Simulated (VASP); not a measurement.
# W(110), layer by layer

A slab of 7 layers with W(110) faces, relaxed. A PBEsol calculation by VASP (a plane-wave cutoff of 320 eV and 13 × 13 × 1 k-points). The curves give the density of states an atom of a layer. Energies come in steps of 0.2 eV.

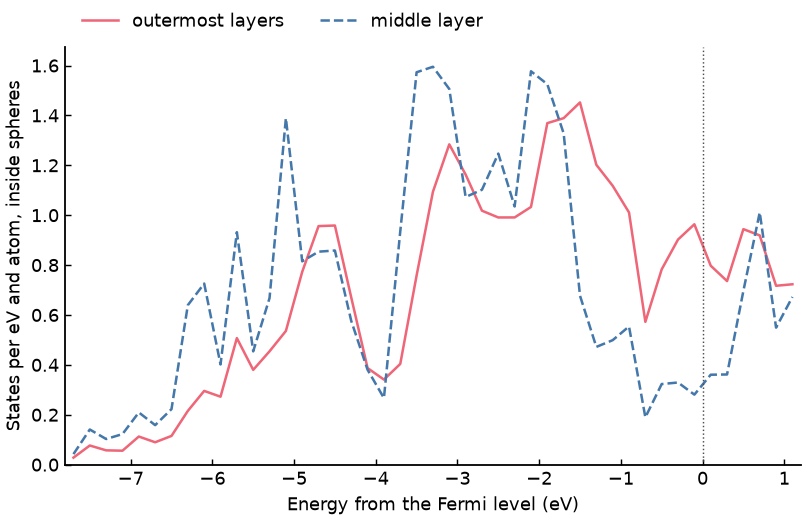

On average between −2 and 0 eV the outermost layers have 1.1 states per eV and atom, the middle layer 0.62. Between 0 and 1 eV the outermost layers have 0.82 states per eV and atom on average, the middle layer 0.60. Spin–orbit coupling is left out.

The run (VASP, SCF, PBEsol, W, 7 atoms, k-mesh 13×13×1, cutoff 320 eV) took 44 s on 4 MPI ranks of AMD EPYC 7R43 (Zen 3), shared host.
